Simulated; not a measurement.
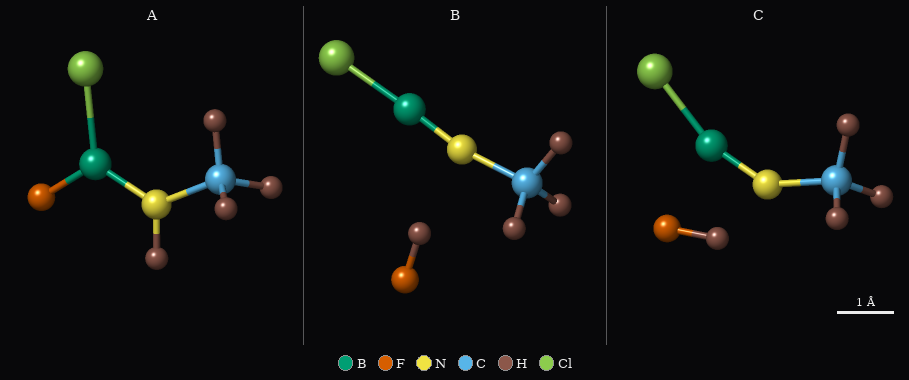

Three geometries of CH₄BClFN: a saddle point and the two minima that it joins, in shuffled order. The picture is a ball-and-stick view, seen at a tilt. Sticks join atoms that are closer than about 1.2 times the sum of their covalent radii (a little more with hydrogen).

Stationary points at PBE0-D4/def2-TZVP, single-point energies with CCSD(T)/CBS, RPA@PBE, CAM-B3LYP-D4, wB97X-V, wB97M-V, BLYP-D4 (def2-TZVPP where no basis is named). The energies are electronic, without zero-point or thermal terms, and both ends are the minima reached downhill from the saddle, with any fragments still in contact. CCSD(T)/CBS stands for a frozen-core estimate: MP2 correlation extrapolated from def2-TZVPP and def2-QZVPP, CCSD(T) minus MP2 from the smaller set.

**Identify the saddle point and describe the reaction.**

Frame C is the saddle point. Counted by bonded pieces, A holds CH₄BClFN and B holds CH₃BClN + HF. From A over the saddle to B, a bond forms: F–H (2.51 → 1.03 → 0.94 Å). Bonds break: B–F (1.33 → 1.88 → 3.18 Å), H–N (1.01 → 1.52 → 1.87 Å). The saddle has one imaginary mode, 500i cm⁻¹. With CCSD(T)/CBS the barrier is 80.1 kcal/mol from A and 16.7 kcal/mol from B, and B lies 63.4 kcal/mol above A. By Pauling bond orders of the changing bonds the saddle lies closer to B, the higher end, as Hammond's postulate suggests.

| level | barrier from A (kcal/mol) | barrier from B (kcal/mol) | B less A (kcal/mol) |
| --- | --- | --- | --- |
| CCSD(T)/CBS | 80.1 | 16.7 | 63.4 |
| RPA@PBE | 78.7 | 15.9 | 62.8 |
| CAM-B3LYP-D4 | 80.0 | 14.6 | 65.4 |
| wB97X-V | 80.9 | 13.8 | 67.1 |
| wB97M-V | 79.1 | 13.5 | 65.6 |
| BLYP-D4 | 72.5 | 14.0 | 58.5 |

Against CCSD(T)/CBS, CAM-B3LYP-D4 comes closest on the barrier from A (−0.1 kcal/mol) and BLYP-D4 misses most (−7.6 kcal/mol).

Time and hardware: 18 of the runs behind this (inputs of 9 atoms) took 1.6 s to 1.7 min of wall time each (median 5.1 s), on 4 threads of Arm Neoverse V1. Among them: BLYP-D4/def2-TZVPP (3 runs), 1.6 to 1.7 s each; CAM-B3LYP-D4/def2-TZVPP (3 runs), 2.3 to 2.4 s each; wB97X-V/def2-TZVPP (3 runs), 6 s each; wB97M-V/def2-TZVPP (3 runs), 6.5 to 7 s each; PBE0-D4/def2-TZVP vibrational analysis (3 runs), 98 s to 1.7 min each. The times give a sense of scale, and aren't a controlled comparison. The hosts were shared, and the program was a development build.
